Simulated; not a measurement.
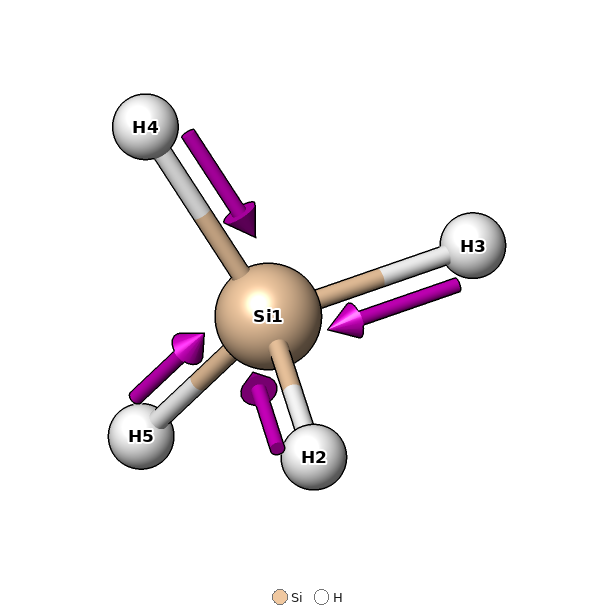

The arrows show one normal mode. Harmonic vibrations computed with RKS PBE0-D4/def2-TZVP at a stationary point of the same level.

**What kind of motion is it?**

Mostly in-phase stretching of 4 Si–H bonds.

**Estimate its harmonic wavenumber.**

2235 cm⁻¹; it is mode 6 of 9 counted from the lowest.

The PBE0-D4/def2-TZVP vibrational analysis behind this (5 atoms in its input) took 3.2 s (wall time) on 8 threads of Arm Neoverse V2. The host was shared with other jobs. The program was a development build.
